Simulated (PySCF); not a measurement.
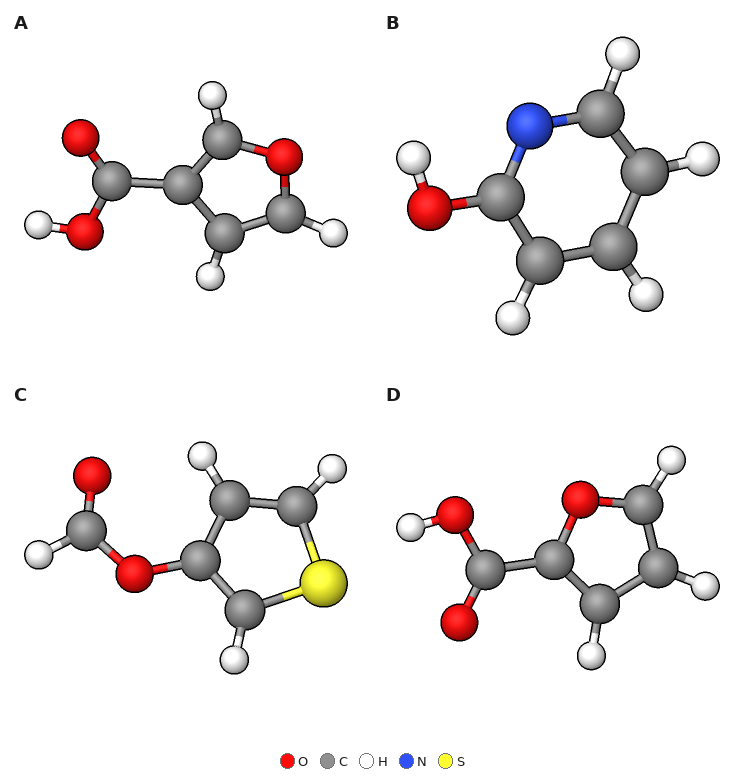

Figure made from data computed with PySCF.

```xyz
12
charge 0, multiplicity 1
O     2.1227   -1.1431    0.9058
C     1.5640   -0.2375    0.3387
O     2.2173    0.8257   -0.1530
C     0.1178   -0.1599    0.1020
C    -0.6451    0.8525   -0.5692
C    -1.9369    0.4339   -0.5100
O    -2.0200   -0.7506    0.1439
C    -0.7849   -1.1050    0.5100
H     3.1543    0.6841    0.0503
H    -0.2631    1.7614   -1.0262
H    -2.8751    0.8464   -0.8707
H    -0.6677   -2.0407    1.0501
```

Question: Which panel shows the molecule in this file?

Answer: A. The file holds C5H4O3, `O=C(O)c1ccoc1`.

Run times: 4 timed runs behind this (inputs of 12 atoms) needed 68 s to 2 min of wall time each, on one thread (processor not recorded).
